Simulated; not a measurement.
# Ni/BN/Cu, plane by plane

A film of BN between Ni and Cu, with empty space beyond the electrodes. The picture shows the structure after relaxing the atoms with PBE.

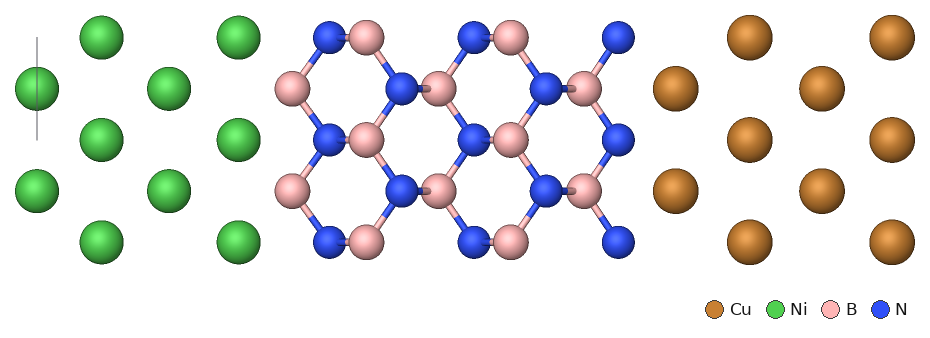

BN has the zinc-blende structure here. Left to right the picture shows four planes of Ni, ten planes that each hold B or N, and four planes of Cu. From its first to its last plane the BN film measures 8.17 Å. Next to it the electrodes' nearest planes stand 1.35 Å away on the left and 1.44 Å on the right. To share one net in the plane, the materials are stretched (+) or compressed (−) along the interface: Ni by +3.1 %.

```
plane  atoms  distance to the next (Å)
    1   1 Ni                      1.62
    2   1 Ni                      1.69
    3   1 Ni                      1.75
    4   1 Ni                      1.35
    5    1 B                      0.93
    6    1 N                      0.93
    7    1 B                      0.89
    8    1 N                      0.92
    9    1 B                      0.89
   10    1 N                      0.92
   11    1 B                      0.89
   12    1 N                      0.95
   13    1 B                      0.86
   14    1 N                      1.44
   15   1 Cu                      1.86
   16   1 Cu                      1.81
   17   1 Cu                      1.76
   18   1 Cu
```

The run (relaxation of atoms, PBE, spin-polarised, Cu4Ni4B5N5, 18 atoms, k-mesh 10×10×1, cutoff 420 eV) took 5.1 min on 4 threads of Intel Xeon Platinum 8559C (Emerald Rapids), shared host.
